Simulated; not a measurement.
# TiNbB4: a trial structure relaxed, part 2 of 2

Where does this trial cell of TiNbB4 go when cell and atoms are let free?

DFT PBE, scalar-relativistic, plane waves, PAW. The steps go on from the part before.

### 4 Spin check on a coarse mesh

Input file input.yaml:

```yaml
crystal:
  lattice:
    - [-2.7849302575, 2.7849302575, 2.5320696378]
    - [2.7849302575, -2.7849302575, 2.5320696378]
    - [2.7849302575, 2.7849302575, -2.5320696378]
  atoms:
    - { symbol: Ti, position: [0.5, 0.5, 0.0], spin: 1.0 }
    - { symbol: Nb, position: [0.0, 0.0, 0.0], spin: 1.0 }
    - { symbol: B, position: [0.1061639005, 0.5956425866, 0.7018064871] }
    - { symbol: B, position: [0.8938360995, 0.4043574134, 0.2981935129] }
    - { symbol: B, position: [0.5956425866, 0.8938360995, 0.4894786862] }
    - { symbol: B, position: [0.4043574134, 0.1061639005, 0.5105213138] }
basis:
  ecutwfc: 420
kpoints:
  mp_grid: { grid: [4, 4, 4] }
hamiltonian:
  xc: pbe
scf:
  occupations: { method: gaussian, width: 0.1 }
  lower_state_search: "off"
output:
  forces: true
  stress: true
  eigenvalues: true
  populations: true
magnetization:
  spin_polarized: true
```

The run is started by

```sh
dft run input.yaml --threads 1 --pin off --max-ram 2560MiB --backend cpu --events-out ev --progress --plain --runs-dir out
```

Standard output, cut to the lines that bear on the results:

```text
[...]
SCF converged after 16 iterations
Magnetization: 0.0000 μB (18.5000 up, 18.5000 down)
Absolute magnetization: 0.0000 μB (∫|ρ↑−ρ↓|, with the PAW one-centre terms)
Spin contamination: 0.0000 ħ² per cell (⟨S²⟩ above its minimum at these occupations)
[...]
        0.000000      -0.000000      -0.242097
  P = ⅓ Tr σ = -0.5711 GPa (-5.711 kbar)
--- Band table (eV; the first three rows and the last of 28) ---
[... band rows left out ...]
[...]
--- Löwdin populations: 6 sites ---
  site symbol       q [e]    m [muB]
     0     Ti     11.2542     0.0000
     1     Nb     12.5863    -0.0000
     2      B      3.2655     0.0000
     3      B      3.2655     0.0000
     4      B      3.2655     0.0000
     5      B      3.2655     0.0000
  spilling = 0.002633 (of n_electrons = 37.000000)
```

Wall time 6.2 s (1 thread of Arm Neoverse V2, shared host); peak memory 0.37 GiB.

By site:

```tsv
atom	Löwdin electrons
Ti1	11.25
Nb2	12.59
B3	3.27
B4	3.27
B5	3.27
B6	3.27
```

The same cell is solved with trial moments on Nb and Ti. The largest site moment that stays is 0.00 μB and the cell's total 0.00 μB. The workflow keeps spin only above 0.25 μB on a site, so the next run goes without spin.

### 5 Relaxation on the finer mesh

The end of the coarse run is made exact in the group found at a tolerance of 0.06 Å and reduced to its primitive cell.

Input file input.yaml:

```yaml
crystal:
  lattice:
    - [-2.7849302575, 2.7849302575, 2.5320696378]
    - [2.7849302575, -2.7849302575, 2.5320696378]
    - [2.7849302575, 2.7849302575, -2.5320696378]
  atoms:
    - { symbol: Ti, position: [0.5, 0.5, 0.0] }
    - { symbol: Nb, position: [0.0, 0.0, 0.0] }
    - { symbol: B, position: [0.1061639005, 0.5956425866, 0.7018064871] }
    - { symbol: B, position: [0.8938360995, 0.4043574134, 0.2981935129] }
    - { symbol: B, position: [0.5956425866, 0.8938360995, 0.4894786862] }
    - { symbol: B, position: [0.4043574134, 0.1061639005, 0.5105213138] }
basis:
  ecutwfc: 420
kpoints:
  mp_grid: { grid: [10, 10, 10] }
hamiltonian:
  xc: pbe
scf:
  occupations: { method: gaussian, width: 0.1 }
output:
  forces: true
  stress: true
  eigenvalues: true
  write_density: true
  write_potential: true
  elf: true
  volumetric_format: npy
relax:
  adjacent_minimum: "off"
  f_tol: 0.01
  max_steps: 80
  cell: { stress_tol: 0.05 }
```

The run is started by

```sh
dft run input.yaml --threads 1 --pin off --max-ram 2560MiB --backend cpu --events-out ev --progress --plain --runs-dir out
```

Standard output:

```text
Warning: RAYON_NUM_THREADS=1 ignored (pool sized by the plan → 1); use --threads N
Engine: dft, aarch64-unknown-linux-gnu
Pseudopotentials: kind: paw
Pseudopotential: Ti, paw, valence charge 12, recommended cutoff 420 eV (normal), Ti.paw
Pseudopotential: Nb, paw, valence charge 13, recommended cutoff 420 eV (normal), Nb.paw
Pseudopotential: B, paw, valence charge 3, recommended cutoff 420 eV (normal), B.paw
Functional definition: PBE
  parameter kappa = 0.804
  parameter beta = 0.06672455060314922
  exchange = pbe_x(kappa = kappa, mu = beta*pi^2/3)
  correlation = pbe_c(beta = beta)
Crystal: 6 atoms, lattice volume = 78.553 Å³
Basis set: ecut = 420 eV, 1545 PW (Γ), exchange–correlation on 64×64×64 points (8 copies of the dense FFT grid, shifted against one another)
Bands: 25, of which v1, the nominal top of the filled ones, is band 19 counted from 1 (18 counted from 0)
Symmetry: 8 space group operations
Space group: I4/m (ITA 87), of the structure as read, at distance tolerance 4.3e-5 Å
k-points: 144 of 1000
Non-local potential: Ti, projectors of the file, l = 0: 3, l = 1: 2, l = 2: 3, l = 3: 1
Non-local potential: Nb, projectors of the file, l = 0: 3, l = 1: 2, l = 2: 2, l = 3: 1
Non-local potential: B, projectors of the file, l = 0: 2, l = 1: 2, l = 2: 1
PAW form: soft (Blöchl's): semilocal exchange-correlation on the pseudo side does not see the compensation charge
PAW one-centre angular grid: Ti, 590 points (default); XC on 64 Gauss nodes
PAW one-centre angular grid: Nb, 590 points (default); XC on 64 Gauss nodes
PAW one-centre angular grid: B, 110 points (default); XC on 64 Gauss nodes
Initial density: superposition of atomic densities (neutral atoms: chi_scale 0, normalization atom), corrected by the library's trained network
Initial wavefunctions: pseudopotential atomic-orbital guess
Functional: x = pbe(κ = 0.804, μ = 0.2195149727645171), c = pbe(β = 0.06672455060314922)
SCF iter   1: F=—  HF=-7667.365054 eV  |F-HF|=—  |Δ(HF+E_count)|=         —  Δρ=5.88e-3  dr2=3.16e-2  ethr=1.77e-3  ⟨swp⟩=5.1  Hψ=15819  notcnv=0
preconditioner: auto → Kerker (q_TF=auto, 2.407 Å⁻¹)  [metal: Δε(μ)=0.007 eV  Ē_g=5.041 eV  σ=0.100 eV  W_gap=0.04  n_scr=16 (ndim 8)  ℏωp=19.2 eV  f_vac=0.000  D(μ)=4.06/eV (n_scr^D=42)]
SCF iter   2: F=—  HF=-7667.363903 eV  |F-HF|=—  |Δ(HF+E_count)|=   1.15e-3  Δρ=3.11e-3  dr2=8.30e-3  ethr=8.55e-5  ⟨swp⟩=1.0  Hψ=4752  notcnv=0
SCF iter   3: F=—  HF=-7667.363619 eV  |F-HF|=—  |Δ(HF+E_count)|=   2.84e-4  Δρ=3.72e-4  dr2=1.08e-4  ethr=2.24e-5  ⟨swp⟩=2.2  Hψ=4228  notcnv=0  defer=1
SCF iter   4: F=—  HF=-7667.363627 eV  |F-HF|=—  |Δ(HF+E_count)|=   8.03e-6  Δρ=1.00e-4  dr2=5.69e-6  ethr=2.92e-7  ⟨swp⟩=2.3  Hψ=4968  notcnv=0  defer=1
SCF iter   5: F=—  HF=-7667.363624 eV  |F-HF|=—  |Δ(HF+E_count)|=   3.03e-6  Δρ=1.80e-5  dr2=2.75e-7  ethr=1.54e-8  ⟨swp⟩=2.5  Hψ=6178  notcnv=0  defer=1
SCF iter   6: F=-7667.363624 eV  HF=-7667.363624 eV  |F-HF|=3.93e-10  |Δ(HF+E_count)|=   6.16e-8  Δρ=3.10e-6  dr2=6.58e-9  ethr=2.70e-10  ⟨swp⟩=10.8  Hψ=21424  notcnv=0
SCF 1 converged in 6 iterations: F = -7667.363624 eV  dr2 = 6.58e-9
relax step   1: F+E_penalty+E_count = -7667.36362406 eV  Δ(F+E_penalty+E_count) = +0.000e0 eV  max|allowed force component| = 2.784e-2 eV/Å  Δτ_max = 0.0000 Å  P = -0.007 GPa  Ω = 78.553 Å³  (6 SCF iters, dr2 threshold 1.00e-7 eV, accepted)
Crystal: 6 atoms, lattice volume = 78.630 Å³
Initial density: handed on by an earlier stage of this run
Initial wavefunctions: those handed on with the density
iter 1 solved again at ethr=3.80e-6 eV; its pass at ethr=3.10e-3 eV (dr2=1.41e-3 eV) is discarded
SCF iter   1: F=—  HF=-7667.364620 eV  |F-HF|=—  |Δ(HF+E_count)|=         —  Δρ=9.60e-4  dr2=1.51e-3  ethr=3.80e-6  ⟨swp⟩=2.2  Hψ=18878  notcnv=0
preconditioner: auto → Kerker (q_TF=auto, 2.406 Å⁻¹)  [metal: Δε(μ)=0.001 eV  Ē_g=5.052 eV  σ=0.100 eV  W_gap=0.01  n_scr=16 (ndim 8)  ℏωp=19.2 eV  f_vac=0.000  D(μ)=4.07/eV (n_scr^D=42)]
SCF iter   2: F=—  HF=-7667.364465 eV  |F-HF|=—  |Δ(HF+E_count)|=   1.55e-4  Δρ=3.94e-4  dr2=2.66e-4  ethr=3.80e-6  ⟨swp⟩=1.2  Hψ=3628  notcnv=0
SCF iter   3: F=—  HF=-7667.364418 eV  |F-HF|=—  |Δ(HF+E_count)|=   4.67e-5  Δρ=8.23e-5  dr2=1.00e-5  ethr=7.19e-7  ⟨swp⟩=1.2  Hψ=3629  notcnv=0
iter 4 did not close the SCF: its close was put off for the readings that it lacked (scf_convergence_deferred on its scf_iter line)
SCF iter   4: F=-7667.364416 eV  HF=-7667.364416 eV  |F-HF|=1.03e-8  |Δ(HF+E_count)|=   1.83e-6  Δρ=2.05e-5  dr2=2.40e-7  ethr=2.71e-8  ⟨swp⟩=1.2  Hψ=3641  notcnv=0
iter 5 did not close the SCF: its close was put off for the readings that it lacked (scf_convergence_deferred on its scf_iter line)
SCF iter   5: F=-7667.364416 eV  HF=-7667.364416 eV  |F-HF|=1.62e-9  |Δ(HF+E_count)|=   6.90e-9  Δρ=4.70e-6  dr2=1.42e-8  ethr=6.49e-10  ⟨swp⟩=2.0  Hψ=6234  notcnv=0
SCF iter   6: F=-7667.364416 eV  HF=-7667.364416 eV  |F-HF|=7.71e-10  |Δ(HF+E_count)|=   1.46e-9  Δρ=1.22e-6  dr2=1.21e-9  ethr=3.83e-11  ⟨swp⟩=5.7  Hψ=21265  notcnv=0
SCF 2 converged in 6 iterations: F = -7667.364416 eV  dr2 = 1.21e-9
relax step   2: F+E_penalty+E_count = -7667.36441642 eV  Δ(F+E_penalty+E_count) = -7.924e-4 eV  max|allowed force component| = 1.064e-2 eV/Å  Δτ_max = 0.0019 Å  P = +0.031 GPa  Ω = 78.630 Å³  energy of the carried Pulay correction = -5.402e-5 eV  (6 SCF iters, dr2 threshold 6.00e-7 eV, accepted)
Crystal: 6 atoms, lattice volume = 78.726 Å³
iter 1 solved again at ethr=2.71e-6 eV; its pass at ethr=3.10e-3 eV (dr2=1.00e-3 eV) is discarded
SCF iter   1: F=—  HF=-7667.364651 eV  |F-HF|=—  |Δ(HF+E_count)|=         —  Δρ=7.77e-4  dr2=1.04e-3  ethr=2.71e-6  ⟨swp⟩=2.4  Hψ=18707  notcnv=0
preconditioner: auto → Kerker (q_TF=auto, 2.406 Å⁻¹)  [metal: Δε(μ)=0.003 eV  Ē_g=5.045 eV  σ=0.100 eV  W_gap=0.02  n_scr=16 (ndim 8)  ℏωp=19.2 eV  f_vac=0.000  D(μ)=4.05/eV (n_scr^D=42)]
SCF iter   2: F=—  HF=-7667.364553 eV  |F-HF|=—  |Δ(HF+E_count)|=   9.80e-5  Δρ=3.13e-4  dr2=1.82e-4  ethr=2.71e-6  ⟨swp⟩=1.2  Hψ=3629  notcnv=0
SCF iter   3: F=—  HF=-7667.364524 eV  |F-HF|=—  |Δ(HF+E_count)|=   2.83e-5  Δρ=6.32e-5  dr2=6.75e-6  ethr=4.92e-7  ⟨swp⟩=1.2  Hψ=3631  notcnv=0
SCF iter   4: F=—  HF=-7667.364519 eV  |F-HF|=—  |Δ(HF+E_count)|=   5.39e-6  Δρ=1.58e-5  dr2=1.44e-7  ethr=1.82e-8  ⟨swp⟩=1.2  Hψ=3643  notcnv=0
iter 5 did not close the SCF: its close was put off for the readings that it lacked (scf_convergence_deferred on its scf_iter line)
SCF iter   5: F=-7667.364519 eV  HF=-7667.364519 eV  |F-HF|=8.00e-11  |Δ(HF+E_count)|=   3.98e-9  Δρ=3.31e-6  dr2=6.36e-9  ethr=3.88e-10  ⟨swp⟩=2.0  Hψ=6232  notcnv=0
SCF iter   6: F=-7667.364519 eV  HF=-7667.364519 eV  |F-HF|=5.26e-10  |Δ(HF+E_count)|=  9.46e-10  Δρ=8.47e-7  dr2=7.38e-10  ethr=1.72e-11  ⟨swp⟩=5.6  Hψ=20493  notcnv=0
SCF 3 converged in 6 iterations: F = -7667.364519 eV  dr2 = 7.38e-10
relax step   3: F+E_penalty+E_count = -7667.36451904 eV  Δ(F+E_penalty+E_count) = -1.026e-4 eV  max|allowed force component| = 7.393e-3 eV/Å  Δτ_max = 0.0017 Å  P = +0.001 GPa  Ω = 78.726 Å³  energy of the carried Pulay correction = -1.217e-4 eV  (6 SCF iters, dr2 threshold 1.20e-7 eV, accepted)
Initial wavefunctions: pseudopotential atomic-orbital guess (no wavefunctions were taken with the density)
iter 1 solved again at ethr=1.68e-8 eV; its pass at ethr=3.10e-3 eV (dr2=6.20e-6 eV) is discarded
SCF iter   1: F=—  HF=-7667.364648 eV  |F-HF|=—  |Δ(HF+E_count)|=         —  Δρ=2.14e-5  dr2=1.57e-8  ethr=1.68e-8  ⟨swp⟩=3.9  Hψ=25556  notcnv=0
preconditioner: auto → Kerker (q_TF=auto, 2.406 Å⁻¹)  [metal: Δε(μ)=0.004 eV  Ē_g=5.042 eV  σ=0.100 eV  W_gap=0.02  n_scr=16 (ndim 8)  ℏωp=19.2 eV  f_vac=0.000  D(μ)=4.04/eV (n_scr^D=42)]
SCF iter   2: F=—  HF=-7667.364647 eV  |F-HF|=—  |Δ(HF+E_count)|=   1.22e-6  Δρ=1.09e-5  dr2=4.12e-9  ethr=4.24e-11  ⟨swp⟩=2.0  Hψ=5861  notcnv=0
SCF iter   3: F=—  HF=-7667.364647 eV  |F-HF|=—  |Δ(HF+E_count)|=   3.37e-7  Δρ=5.79e-7  dr2=2.19e-10  ethr=1.11e-11  ⟨swp⟩=2.0  Hψ=5131  notcnv=0
iter 4 did not close the SCF: its close was put off for the readings that it lacked (scf_convergence_deferred on its scf_iter line)
SCF iter   4: F=-7667.364647 eV  HF=-7667.364647 eV  |F-HF|=1.46e-11  |Δ(HF+E_count)|=  2.76e-10  Δρ=1.99e-7  dr2=3.71e-11  ethr=1.00e-12  ⟨swp⟩=1.0  Hψ=3600  notcnv=0
iter 5 did not close the SCF: its close was put off for the readings that it lacked (scf_convergence_deferred on its scf_iter line)
SCF iter   5: F=-7667.364647 eV  HF=-7667.364647 eV  |F-HF|=1.82e-12  |Δ(HF+E_count)|=  6.37e-12  Δρ=2.49e-8  dr2=6.85e-13  ethr=1.00e-12  ⟨swp⟩=1.0  Hψ=3600  notcnv=0
iter 6 did not close the SCF: its close was put off for the readings that it lacked (scf_convergence_deferred on its scf_iter line)
SCF iter   6: F=-7667.364647 eV  HF=-7667.364647 eV  |F-HF|=9.09e-13  |Δ(HF+E_count)|=  9.09e-13  Δρ=7.22e-9  dr2=4.91e-14  ethr=1.00e-12  ⟨swp⟩=1.0  Hψ=3600  notcnv=0
iter 7 did not close the SCF: its close was put off for the readings that it lacked (scf_convergence_deferred on its scf_iter line)
SCF iter   7: F=-7667.364647 eV  HF=-7667.364647 eV  |F-HF|=0.00e0  |Δ(HF+E_count)|=    0.00e0  Δρ=1.77e-9  dr2=3.96e-15  ethr=1.00e-12  ⟨swp⟩=1.0  Hψ=3600  notcnv=0
SCF iter   8: F=-7667.364647 eV  HF=-7667.364647 eV  |F-HF|=9.09e-13  |Δ(HF+E_count)|=  1.82e-12  Δρ=3.74e-10  dr2=1.02e-16  ethr=1.00e-12  ⟨swp⟩=2.3  Hψ=9682  notcnv=0
SCF 4 converged in 8 iterations: F = -7667.364647 eV  dr2 = 1.02e-16
relax step   4: F+E_penalty+E_count = -7667.36464687 eV  Δ(F+E_penalty+E_count) = -1.278e-4 eV  max|allowed force component| = 7.395e-3 eV/Å  Δτ_max = 0.0000 Å  P = +0.002 GPa  Ω = 78.726 Å³  stress off target by 1.95e-2 GPa  SCF on the basis re-selected at this cell (its energy is not comparable with the rows above)  (8 SCF iters)
basis re-selected at this cell: Δ(F+E_penalty+E_count) = -1.278e-4 eV, ΔP = +0.002 GPa vs the last step (what re-selecting the basis moved, of the pressure what is left beyond the Pulay correction that the steps carried, after the strain that the cell walked since its last selection, with what the two solves' SCF thresholds leave and, on support functions, any second-order correction that the steps lacked; it is no measure of the basis error at this ecutwfc). This SCF's stress stands 1.95e-2 GPa from its target on what of the cell is left free (relax.cell.stress_tol is 5.00e-2 GPa) and its largest allowed force component is 7.39e-3 eV/Å (relax.f_tol is 1.00e-2 eV/Å): within both
SCF converged after 8 iterations
Free energy (F): -7667.364647 eV
Harris-Foulkes:  -7667.364647 eV  (|F-HF|=9.09e-13)
Internal energy: -7667.344443 eV  (E = F + TS)
E sigma→0 (E₀):  -7667.354545 eV
Entropy (-TS):   -0.020204 eV (-3.367 meV/atom)
Fermi energy:    9.570972 eV
--- Per-component energies (eV) ---
  E_band       = -317.685027
  E_kinetic    = 841.127419
  E_local      = -2223.494769  (includes V_loc(G=0)·N_el)
  E_nonlocal   = 185.232029
  E_hartree    = 823.600295
  E_xc         = -393.444278
  E_vxc        = -476.680821  (∫ρ·V_xc dr)
  E_paw        = -4436.516419  (= ΣΔE_a)
  E_vpaw       = -291.069605  (= ΣTr[D̂ρ^β])
  E_aug_tail   = 0.000129  (compensation charges beyond the density's cutoff)
  E_ewald      = -2463.848850
  E_smearing   = -0.020204  (= −TS)
  E_closure    = 0.000000  (closes the sum)
  Σ components = -7667.364647   (vs F -7667.364647, Δ=0.00e0)
--- Forces (eV/Å), atoms counted from 1 ---
  atom   1  Ti     0.00000000    -0.00000000    -0.00000000
  atom   2  Nb    -0.00000000    -0.00000000     0.00000000
  atom   3  B      0.00342476    -0.00739480    -0.00000000
  atom   4  B     -0.00342476     0.00739480     0.00000000
  atom   5  B      0.00739480     0.00342476    -0.00000000
  atom   6  B     -0.00739480    -0.00342476    -0.00000000
  max |Σ_I F_I| component: 8.67e-18 eV/Å
--- Stress (GPa, compression-positive) ---
        0.013252       0.000000       0.000000
       -0.000000       0.013252       0.000000
        0.000000       0.000000      -0.019536
  P = ⅓ Tr σ = 0.0023 GPa (0.023 kbar)
--- Band table (eV; the first three rows and the last of 144) ---
  k-point 0: bands = ["-46.6256", "-44.9754", "-23.2559", "-22.9334", "-22.9334", "-21.1389", "-21.1389", "-20.7800", "-0.7139", "3.4920", "6.0167", "7.1466", "7.1952", "7.3040", "7.3040", "7.8002", "7.8002", "7.9636", "8.3934", "8.7560", "8.7560", "10.5092", "11.5765", "12.0712", "13.3263"]
  k-point 1: bands = ["-46.6256", "-44.9754", "-23.2562", "-22.9340", "-22.9334", "-21.1393", "-21.1388", "-20.7800", "-0.6380", "3.5109", "5.8084", "6.5318", "6.8488", "7.3132", "7.3990", "7.7810", "8.0320", "8.2360", "8.3335", "8.8806", "9.1938", "10.9542", "11.6669", "12.1155", "13.2040"]
  k-point 2: bands = ["-46.6256", "-44.9754", "-23.2567", "-22.9355", "-22.9332", "-21.1403", "-21.1387", "-20.7801", "-0.4209", "3.5608", "5.0760", "5.9813", "6.6321", "6.9088", "7.4759", "7.6787", "8.0054", "8.4809", "8.9047", "9.3677", "10.0630", "11.5456", "11.8559", "12.4644", "12.8745"]
  k-point 143: bands = ["-46.6251", "-44.9754", "-23.2607", "-22.9388", "-22.9388", "-21.1416", "-21.1416", "-20.7810", "0.4824", "2.7488", "5.0419", "5.0419", "5.6442", "7.4998", "7.5022", "8.6460", "8.6460", "8.7549", "9.1331", "9.4175", "10.7742", "10.7742", "11.1274", "11.5278", "13.0319"]
--- Relaxed structure (3 steps of the walk, 3 accepted, 1 SCFs on fresh bases) ---
  F+E_penalty+E_count = -7667.36464687 eV   max|allowed force component| = 7.395e-3 eV/Å   (the final SCF, on the basis selected at the relaxed cell)
  cell:  # Å, volume = 78.7262 Å³
    - [-2.7812044655980386, 2.7812044655980386, 2.5444471117555243]
    - [2.7812044655980386, -2.7812044655980386, 2.5444471117555243]
    - [2.7812044655980386, 2.7812044655980386, -2.5444471117555243]
  atoms:
    - { symbol: Ti, position: [0.5, 0.5, -6.488505828621047e-21] }
    - { symbol: Nb, position: [-6.488505828621004e-21, 7.270305442101033e-35, -6.488505828620934e-21] }
    - { symbol: B, position: [0.1059051759666546, 0.5962287399120781, 0.7021339158787328] }
    - { symbol: B, position: [0.8940948240333454, 0.40377126008792164, 0.29786608412126725] }
    - { symbol: B, position: [0.596228739912078, 0.8940948240333454, 0.4903235639454237] }
    - { symbol: B, position: [0.40377126008792186, 0.10590517596665461, 0.5096764360545765] }
```

Wall time 63 s (1 thread of Arm Neoverse V2, shared host); peak memory 0.53 GiB.

Relaxation path:

| step | energy from step 1 (eV/cell) | largest force component (eV/Å) | pressure (GPa) | volume (Å³) |
| --- | --- | --- | --- | --- |
| 1 | 0.0000 | 0.0278 | -0.01 | 78.55 |
| 2 | -0.0008 | 0.0106 | 0.03 | 78.63 |
| 3 | -0.0009 | 0.0074 | 0.00 | 78.73 |
| 4 | -0.0010 | 0.0074 | 0.00 | 78.73 |

Step 1 is the start. Step 4 repeats the geometry before it on a plane-wave basis chosen anew for that cell, so its energy need not be comparable with the rows above.

Lengths and angles in the start's conventional setting:

|  | before | after | change |
| --- | --- | --- | --- |
| a (Å) | 5.570 | 5.562 | -0.1 % |
| b (Å) | 5.570 | 5.562 | -0.1 % |
| c (Å) | 5.064 | 5.089 | +0.5 % |
| volume (Å³/atom) | 13.09 | 13.12 | +0.2 % |
| shortest distance (Å) | 1.592 | 1.592 | 0.0 % |
| space group (0.01 Å) | I4/m | I4/m | same |

The run keeps the 8 symmetry operations of the start, so it could not have lowered the symmetry.

Axes a, b and c in the maps are those of this run's conventional cell (a, b, c = 5.562, 5.562, 5.089 Å).

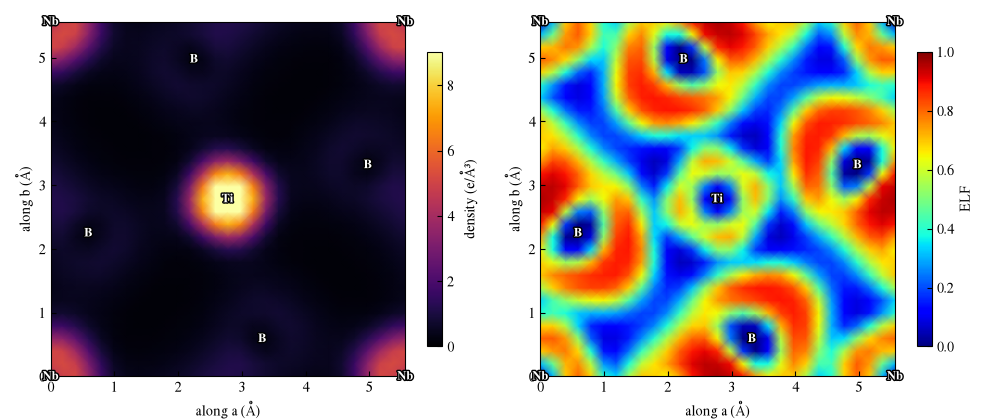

Density (left) and ELF (right) in a lattice plane of the grid's cell (edges 5.56 and 5.56 Å, at 0.000 of the third edge), which holds Ti and Nb and B. Only atoms in the plane are labelled; the density scale stops at 9.02 e/Å³. Both are smooth fields of the valence electrons: close to the nuclei they are not physical.

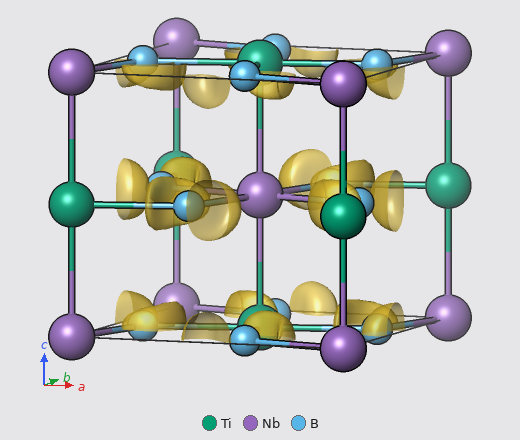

Surface of ELF = 0.83, drawn in one cell.

Maxima of ELF outside the ion cores: 0.96 on the B–B line, 0.8 Å from B; 0.89 beside B, off the lines to its neighbours, 0.8 Å from B.

### 6 Changed: mp_grid.grid [5, 5, 5], scf.algorithm direct_min

Input file input.yaml:

```yaml
crystal:
  lattice:
    - [-2.7812044656, 2.7812044656, 2.5444471118]
    - [2.7812044656, -2.7812044656, 2.5444471118]
    - [2.7812044656, 2.7812044656, -2.5444471118]
  atoms:
    - { symbol: Ti, position: [0.5, 0.5, 0.0] }
    - { symbol: Nb, position: [0.0, 0.0, 0.0] }
    - { symbol: B, position: [0.105905176, 0.5962287399, 0.7021339159] }
    - { symbol: B, position: [0.894094824, 0.4037712601, 0.2978660841] }
    - { symbol: B, position: [0.5962287399, 0.894094824, 0.4903235639] }
    - { symbol: B, position: [0.4037712601, 0.105905176, 0.5096764361] }
basis:
  ecutwfc: 420
kpoints:
  mp_grid: { grid: [5, 5, 5] }
hamiltonian:
  xc: pbe
scf:
  occupations: { method: gaussian, width: 0.1 }
  algorithm: direct_min
output:
  forces: true
  eigenvalues: true
  stress: true
```

The run is started by

```sh
dft run input.yaml --threads 1 --pin off --max-ram 2560MiB --backend cpu --events-out ev --progress --plain --runs-dir out
```

Standard output, cut to the lines that bear on the results:

```text
Warning: RAYON_NUM_THREADS=1 ignored (pool sized by the plan → 1); use --threads N
[...]
Pseudopotentials: kind: paw
Pseudopotential: Ti, paw, valence charge 12, recommended cutoff 420 eV (normal), Ti.paw
Pseudopotential: Nb, paw, valence charge 13, recommended cutoff 420 eV (normal), Nb.paw
Pseudopotential: B, paw, valence charge 3, recommended cutoff 420 eV (normal), B.paw
Functional definition: PBE
[...]
Crystal: 6 atoms, lattice volume = 78.726 Å³
[...]
  atom   3  B     -0.04236218    -0.00042387     0.00000000
  atom   4  B      0.04236218     0.00042387     0.00000000
  atom   5  B      0.00042387    -0.04236218     0.00000000
  atom   6  B     -0.00042387     0.04236218    -0.00000000
[...]
--- Stress (GPa, compression-positive) ---
       -0.087589       0.000000       0.000000
       -0.000000      -0.087589       0.000000
        0.000000       0.000000       0.845905
  P = ⅓ Tr σ = 0.2236 GPa (2.236 kbar)
--- Band table (eV; the first three rows and the last of 21) ---
[... band rows left out ...]
[...]
```

Wall time 9.6 s (1 thread of Arm Neoverse V2, shared host); peak memory 0.39 GiB.

```tsv
run	ending	energy change	pressure (GPa)	gap (eV)	force (eV/Å)	cycles	time
step 5	converged	0	0.0	0.00	0.01	-	63 s
variant	converged	+1.8 meV/atom	0.2	0.00	0.04	7	9.6 s
```

Changing the k-point mesh and solver moves the energy by +1.8 meV/atom, and the largest force goes from 0.01 to 0.04 eV/Å. The energy is not variational in the mesh, so the sign tells nothing. Mixing and thresholds change the path, not the converged energy, so the shift is the mesh's.

### 7 What came out

The summary covers parts 1 to 2. Changes of volume or cell count from the first structure of part 1.

| quantity | value |
| --- | --- |
| symmetry at the end (tolerance 0.05 Å) | space group I4/m (No. 87) |
| conventional cell | a = 5.562 Å, b = 5.562 Å, c = 5.089 Å, α = 90.00°, β = 90.00°, γ = 90.00° |
| volume | 13.12 Å³/atom |
| energy over the elements | +1.38 eV/atom |
| gap on the mesh | none (metal) |

**Reading.** The space group I4/m (No. 87) is kept, and the volume per atom grows by 33.7 % from the first guess. With a positive formation energy it can't be a ground state. No finished test with a distortion of lower symmetry is shown, so the end may be a saddle point. Other magnetic orders were not searched.
